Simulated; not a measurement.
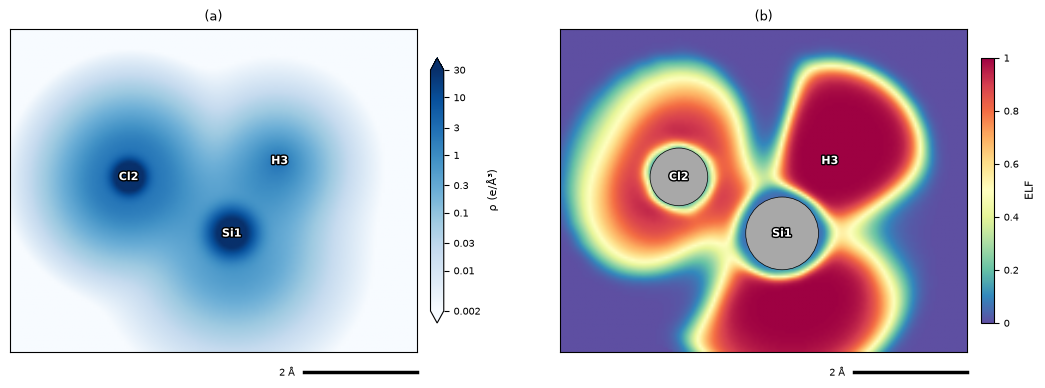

*ClHSi. (a) electron density; (b) ELF on the molecular plane. Grey discs cover the atomic cores in the ELF map.*

Geometry: PBE0-D4/def2-TZVP.

All numbers below come from isolated molecule in a Gaussian basis; Hartree-Fock.

**What do the fields say about this system?**

Atoms in the plane: Si, Cl and H.
Si–Cl (2.08 Å): ρ at the midpoint is about 0.83 e/Å³; the ELF peaks at about 0.90 between the atoms: a polar covalent bond.
Si–H (1.53 Å): the density is about 0.74 e/Å³ at the midpoint; the ELF climbs to about 1 towards the hydrogen, as it does in any bond to H.
The ELF also peaks beside Si1 and Cl2, away from the bonds: lone-pair regions.

Timing: the run behind this (3 atoms in its input) took 0.3 s of wall time on one thread of Intel Xeon 6975P-C (Granite Rapids). The host was shared, so the time is rough. The program was a development build.
